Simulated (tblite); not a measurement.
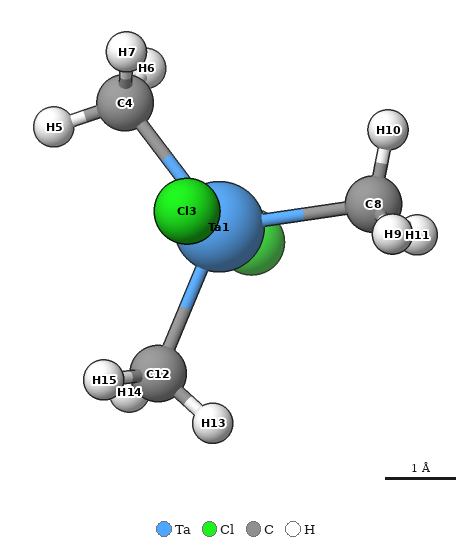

Figure 1. The starting structure (ball-and-stick view, seen at a tilt; atoms are numbered from 1 in the order of the input). Sticks mark near contacts.

**Nudged elastic band, with input and output: C3H9Cl2Ta**

The run: nudged elastic band of C3H9Cl2Ta, SMILES [CH3][Ta]([CH3])([CH3])([Cl])[Cl]. Method and program: GFN1-xTB, R-SCC (tblite 0.8.0).

The geometry comes from this level: GFN2-xTB.

The input (xtb_job.py)
```python
import json
import numpy as np
from ase import Atoms
from ase.units import Bohr
from tblite.ase import TBLite
from ase.units import kcal, mol as mol_
from ase.units import Debye
from ase.optimize import BFGS
from ase.mep import NEB
from ase.optimize import FIRE

mol = Atoms(["Ta", "Cl", "Cl", "C", "H", "H", "H", "C", "H", "H", "H", "C", "H", "H", "H"], positions=Bohr * np.array([
    [-0.001795, 0.004932, 0.011414],
    [0.031880, 0.034431, 4.248010],
    [-0.037284, -0.014267, -4.224898],
    [4.330610, 0.017045, -0.038569],
    [5.012858, -1.925990, -0.155865],
    [5.098179, 0.864247, 1.673220],
    [5.058929, 1.049875, -1.663375],
    [-2.191478, 3.744152, -0.012926],
    [-3.519294, 3.817417, -1.584535],
    [-0.867838, 5.312455, -0.219057],
    [-3.235986, 4.011435, 1.739984],
    [-2.138263, -3.763276, 0.051552],
    [-4.168452, -3.399485, 0.063911],
    [-1.674033, -4.865724, 1.726756],
    [-1.698032, -4.887266, -1.615602],
]))
start = mol.get_positions()

mol.calc = TBLite(method="GFN1-xTB", accuracy=0.1, verbosity=0)
BFGS(mol, logfile=None).run(fmax=0.01, steps=300)
end = mol.copy()
ids, moving = [4, 3, 0, 11], [1, 2, 7, 8, 9, 10, 11, 12, 13, 14]
end.rotate_dihedral(*ids, 120, indices=moving)
end.calc = TBLite(method="GFN1-xTB", accuracy=0.1, verbosity=0)
BFGS(end, logfile=None).run(fmax=0.01, steps=300)
print(f"dihedral: start {mol.get_dihedral(*ids):.1f}, end {end.get_dihedral(*ids):.1f} degrees")
images = [mol]
span = (end.get_dihedral(*ids) - mol.get_dihedral(*ids)) % 360
for n in range(1, 6):
    im = mol.copy()
    im.rotate_dihedral(*ids, span * n / 6, indices=moving)
    im.calc = TBLite(
    method="GFN1-xTB",
    charge=0,
    multiplicity=1,
    accuracy=0.1,
    verbosity=0,
)
    images.append(im)
images.append(end)
neb = NEB(images, k=0.05, climb=True, method="improvedtangent", remove_rotation_and_translation=True)
opt = FIRE(neb, logfile="-")
done = opt.run(fmax=0.03, steps=100)
e = np.array([im.get_potential_energy() for im in images])
print("converged:", done)
print("image  dihedral   E - E(start)/(kcal/mol)")
for n, im in enumerate(images):
    print(f"{n:4d} {im.get_dihedral(*ids):9.1f} {(e[n] - e[0]) / (kcal / mol_):14.5f}")
print(f"barrier forward {(e.max() - e[0]) / (kcal / mol_):.5f}, backward {(e.max() - e[-1]) / (kcal / mol_):.5f} kcal/mol")
json.dump(dict(energy=mol.get_potential_energy(), forces=mol.get_forces().tolist(), dipole=mol.get_dipole_moment().tolist(), charges=mol.get_charges().tolist(),
               symbols=mol.get_chemical_symbols(), start=start.tolist(), final=mol.positions.tolist(), success=bool(done), scan_energies=e.tolist(), frames=[im.positions.tolist() for im in images]), open("results.json", "w"))
```

Hardware: 1 thread of Intel Xeon @ 2.50GHz (Skylake/Cascade Lake), 189 GiB of memory available, shared host.

Command:
```bash
python xtb_job.py
```

Output
```
dihedral: start 3.5, end 122.9 degrees
      Step     Time          Energy          fmax
FIRE:    0 18:21:08     -591.175509        0.206883
FIRE:    1 18:21:08     -591.176153        0.120009
FIRE:    2 18:21:08     -591.176640        0.142110
FIRE:    3 18:21:08     -591.177244        0.153822
FIRE:    4 18:21:08     -591.178232        0.103419
FIRE:    5 18:21:08     -591.179037        0.119608
FIRE:    6 18:21:09     -591.179869        0.144870
FIRE:    7 18:21:09     -591.180852        0.052949
FIRE:    8 18:21:09     -591.181474        0.104977
FIRE:    9 18:21:09     -591.181918        0.052776
FIRE:   10 18:21:09     -591.182143        0.131408
FIRE:   11 18:21:10     -591.182212        0.087754
FIRE:   12 18:21:10     -591.182278        0.034640
FIRE:   13 18:21:10     -591.182289        0.059367
FIRE:   14 18:21:10     -591.182293        0.054649
FIRE:   15 18:21:10     -591.182301        0.045608
FIRE:   16 18:21:10     -591.182311        0.033092
FIRE:   17 18:21:11     -591.182321        0.028560
converged: True
image  dihedral   E - E(start)/(kcal/mol)
   0       3.5        0.00000
   1      23.3       -0.02201
   2      43.2       -0.00650
   3      63.1        0.01577
   4      83.0       -0.00612
   5     102.7       -0.00578
   6     122.9       -0.00142
barrier forward 0.01577, backward 0.01719 kcal/mol
```

The last band as extended XYZ (Å, eV, eV/Å)
```
15
Properties=species:S:1:pos:R:3 image=0 energy=-591.18300
Ta   -0.0004    0.0022    0.0052
Cl    0.0168    0.0171    2.2309
Cl   -0.0193   -0.0084   -2.2206
C     2.2193    0.0103   -0.0186
H     2.5646   -1.0231   -0.0816
H     2.6206    0.4616    0.8871
H     2.5944    0.5608   -0.8800
C    -1.1233    1.9176   -0.0054
H    -1.8243    1.9458   -0.8384
H    -0.4095    2.7357   -0.1158
H    -1.6764    2.0548    0.9222
C    -1.0957   -1.9285    0.0260
H    -2.1667   -1.7194    0.0328
H    -0.8434   -2.5072    0.9131
H    -0.8569   -2.5194   -0.8568
15
Properties=species:S:1:pos:R:3 image=1 energy=-591.18396
Ta    0.0000   -0.0007    0.0129
Cl    0.0018    0.0655    2.2382
Cl   -0.0039   -0.0453   -2.2127
C     2.2193    0.0078   -0.0179
H     2.5625   -0.9487   -0.4146
H     2.6351    0.1443    0.9782
H     2.5823    0.8083   -0.6625
C    -1.1234    1.9152   -0.0427
H    -1.8240    1.9273   -0.8764
H    -0.4084    2.7297   -0.1696
H    -1.6776    2.0728    0.8808
C    -1.0954   -1.9290    0.0643
H    -2.1660   -1.7176    0.0666
H    -0.8447   -2.4920    0.9619
H    -0.8575   -2.5376   -0.8067
15
Properties=species:S:1:pos:R:3 image=2 energy=-591.18329
Ta    0.0002   -0.0052    0.0132
Cl    0.0038    0.1180    2.2362
Cl   -0.0076   -0.0796   -2.2117
C     2.2196    0.0017   -0.0191
H     2.5729   -0.7731   -0.6991
H     2.6307   -0.1888    0.9704
H     2.5777    0.9704   -0.3701
C    -1.1223    1.9127   -0.0800
H    -1.8224    1.9069   -0.9142
H    -0.4087    2.7255   -0.2228
H    -1.6772    2.0874    0.8399
C    -1.0966   -1.9287    0.1025
H    -2.1675   -1.7192    0.0999
H    -0.8455   -2.4739    1.0111
H    -0.8571   -2.5540   -0.7563
15
Properties=species:S:1:pos:R:3 image=3 energy=-591.18232
Ta    0.0003   -0.0077    0.0083
Cl    0.0196    0.1636    2.2279
Cl   -0.0267   -0.1209   -2.2149
C     2.2201    0.0004   -0.0220
H     2.5919   -0.5141   -0.9064
H     2.6125   -0.5000    0.8623
H     2.5796    1.0304   -0.0355
C    -1.1212    1.9097   -0.1175
H    -1.8210    1.8873   -0.9516
H    -0.4079    2.7196   -0.2761
H    -1.6765    2.1020    0.7987
C    -1.0977   -1.9275    0.1403
H    -2.1687   -1.7186    0.1327
H    -0.8472   -2.4547    1.0597
H    -0.8572   -2.5695   -0.7058
15
Properties=species:S:1:pos:R:3 image=4 energy=-591.18327
Ta    0.0003   -0.0066    0.0037
Cl    0.0330    0.1998    2.2200
Cl   -0.0422   -0.1728   -2.2159
C     2.2203    0.0063   -0.0248
H     2.6063   -0.1987   -1.0211
H     2.5939   -0.7570    0.6586
H     2.5853    0.9816    0.2993
C    -1.1205    1.9065   -0.1550
H    -1.8200    1.8691   -0.9887
H    -0.4058    2.7121   -0.3293
H    -1.6756    2.1174    0.7572
C    -1.0983   -1.9249    0.1780
H    -2.1691   -1.7147    0.1655
H    -0.8493   -2.4342    1.1078
H    -0.8583   -2.5837   -0.6553
15
Properties=species:S:1:pos:R:3 image=5 energy=-591.18326
Ta    0.0002   -0.0037    0.0043
Cl    0.0304    0.2329    2.2175
Cl   -0.0390   -0.2279   -2.2102
C     2.2201    0.0149   -0.0253
H     2.6034    0.1384   -1.0360
H     2.5830   -0.9332    0.3755
H     2.5983    0.8287    0.5929
C    -1.1200    1.9027   -0.1923
H    -1.8194    1.8508   -1.0252
H    -0.4034    2.7035   -0.3821
H    -1.6745    2.1328    0.7156
C    -1.0987   -1.9214    0.2157
H    -2.1692   -1.7092    0.1990
H    -0.8509   -2.4127    1.1553
H    -0.8603   -2.5967   -0.6046
15
Properties=species:S:1:pos:R:3 image=6 energy=-591.18307
Ta   -0.0001   -0.0022    0.0080
Cl    0.0166    0.2713    2.2173
Cl   -0.0207   -0.2784   -2.2013
C     2.2192    0.0196   -0.0224
H     2.5874    0.4696   -0.9433
H     2.5739   -1.0107    0.0336
H     2.6197    0.5768    0.8228
C    -1.1220    1.8978   -0.2304
H    -1.8219    1.8316   -1.0620
H    -0.4016    2.6913   -0.4367
H    -1.6756    2.1499    0.6723
C    -1.0964   -1.9169    0.2550
H    -2.1658   -1.6995    0.2346
H    -0.8509   -2.3907    1.2041
H    -0.8617   -2.6095   -0.5516
```

Results in brief

- outcome: converged
- wall time: 6.6 s
- peak memory: 0.097 GiB
